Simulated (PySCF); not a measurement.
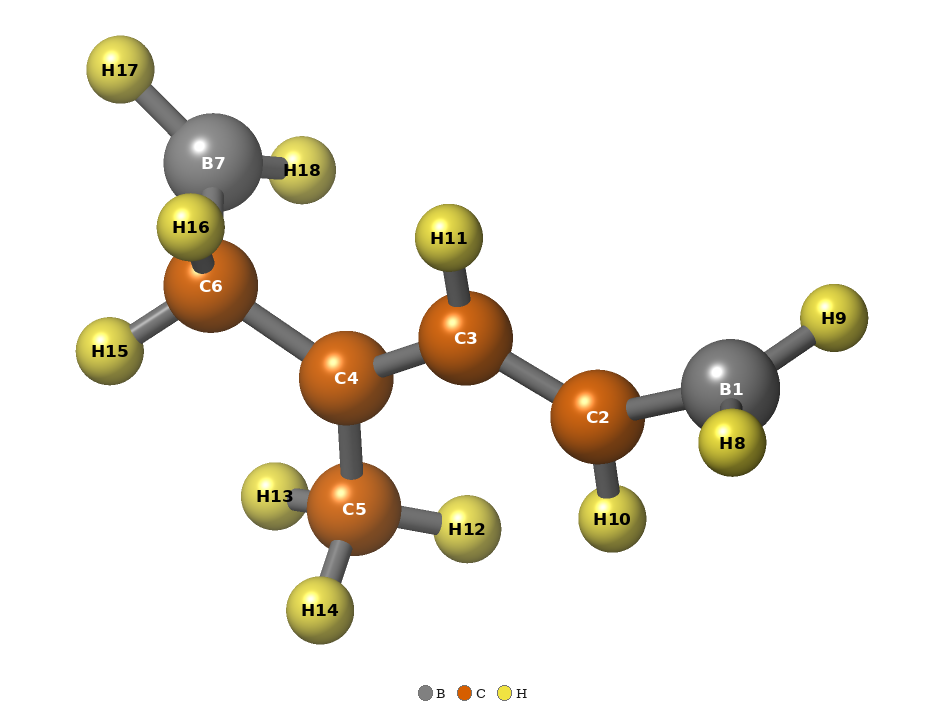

State: charge +1, singlet. Computed geometry: GFN2-xTB optimisation. No frequency run is at hand to confirm it as a minimum. Method: B3LYP/pcJ-1 indirect spin-spin coupling, non-relativistic, gas phase (PySCF 2.14.0). Isotopes: 11B, 13C, 1H.

Give the spin–spin coupling constants of these pairs, with the number of bonds between them: B1/H8, B1/C2, C6/B7, B7/H18, B7/H17, B1/H10, B1/C3, C4/B7, B7/H16, B7/H15, B1/C4, B1/H11, C5/B7.

| pair | bonds apart | J (Hz) |
| --- | --- | --- |
| B1, H8 | 1 | 151.1 |
| B1, C2 | 1 | 59.3 |
| C6, B7 | 1 | 28.8 |
| B7, H18 | 1 | 149.8 |
| B7, H17 | 1 | 169.4 |
| B1, H10 | 2 | 0.7 |
| B1, C3 | 2 | 3.5 |
| C4, B7 | 2 | −2.7 |
| B7, H16 | 2 | −7.7 |
| B7, H15 | 2 | −9.5 |
| B1, C4 | 3 | 4.5 |
| B1, H11 | 3 | 4.7 |
| C5, B7 | 3 | 0.5 |

The geometry is semi-empirical. Around B such bond lengths and angles can be off by a tenth of an ångström or more and by several degrees, and values that hang on the shape move with them.

Run time: the B3LYP/pcJ-1 indirect spin-spin coupling run behind this (18 atoms in its input) took 2.5 min (wall time) on one thread of Arm Neoverse N1, with a peak memory of 1.3 GiB. The host was shared with other jobs, which can slow a run.
